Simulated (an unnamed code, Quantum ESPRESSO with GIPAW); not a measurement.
# Telling kinds of lithium apart in Li₈P₆O₁₉ glass

Phosphate glass of composition Li₈P₆O₁₉, as a cell of 33 atoms that classical molecular dynamics quenched from the melt and PBE relaxed. Each point is one Li atom, with its shielding from a GIPAW calculation (PBE, Quantum ESPRESSO), turned into a shift against Li⁺ in water by a line through measured crystals, and its coupling from the field gradient by the unnamed code. The number in square brackets counts the bonded anions.

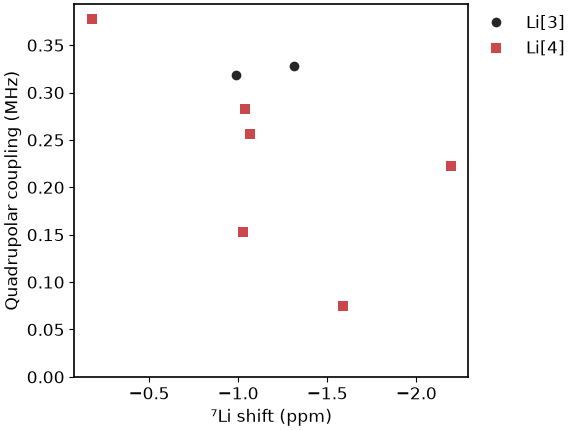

Li[3] averages −1.2 ppm and Li[4] −1.2 ppm. They overlap on this axis, so a line's position alone doesn't always tell them apart. The cell is small and was cooled many orders of magnitude faster than a real melt, so the shares of the kinds of atom aren't those of the real glass; how the kinds differ is what it shows.

Measured cost of this study's runs, whether or not they are used above (PBE, Li8P6O19, 33 atoms, k-mesh 2×2×2), on shared hosts:

| program | run | cutoff | hardware | wall time |
| --- | --- | --- | --- | --- |
| unnamed code | cell relaxation | 420 eV | 4 threads of Arm Neoverse V1 | 4.6 min |
| unnamed code | SCF and fields at the nuclei | 420 eV | 4 threads of Arm Neoverse V1 | 14 s |

Each time is that of one step. Some steps read the files of earlier runs, which need not all be listed here.

[This study's Quantum ESPRESSO runs used a patched development version (8.0dev).]
